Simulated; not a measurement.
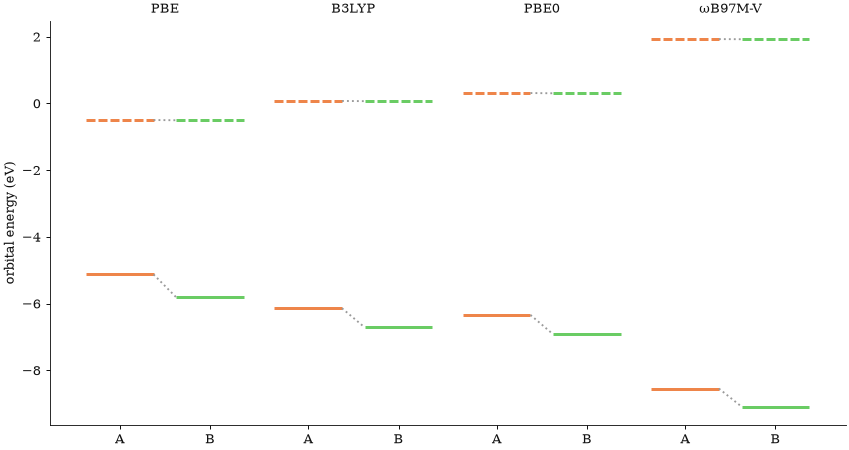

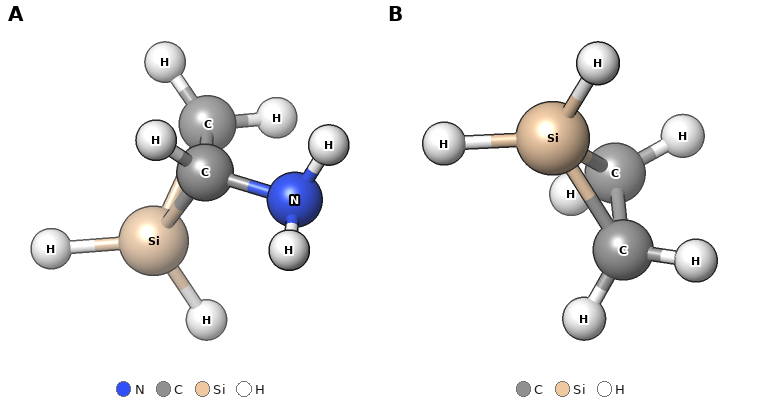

One change: A, C₂H₇NSi (SMILES N[C@H]1C[SiH2]1), becomes B, C₂H₆Si (SMILES C1C[SiH2]1). NH₂ on C is replaced by H. HOMO (solid) and LUMO (dashed) computed in def2-TZVPP at PBE0-D4/def2-TZVP geometries, both minima by their frequencies, gas phase. Empty levels above zero depend strongly on the basis.

> What does the change do to HOMO and LUMO?

PBE: the HOMO falls by 0.68 eV, the LUMO hardly moves, and the separation goes from 4.63 to 5.30 eV. B3LYP: the HOMO falls by 0.57 eV, the LUMO hardly moves, and the separation goes from 6.21 to 6.78 eV. PBE0: the HOMO falls by 0.58 eV, the LUMO hardly moves, and the separation goes from 6.65 to 7.22 eV. ωB97M-V: the HOMO falls by 0.54 eV, the LUMO hardly moves, and the separation goes from 10.47 to 11.01 eV.

> Do the functionals agree on the effect?

They agree on the direction for both levels; the HOMO shift lies between −0.68 and −0.54 eV and the LUMO shift between −0.01 and 0.00 eV, while the separations themselves differ by up to 5.8 eV between functionals.
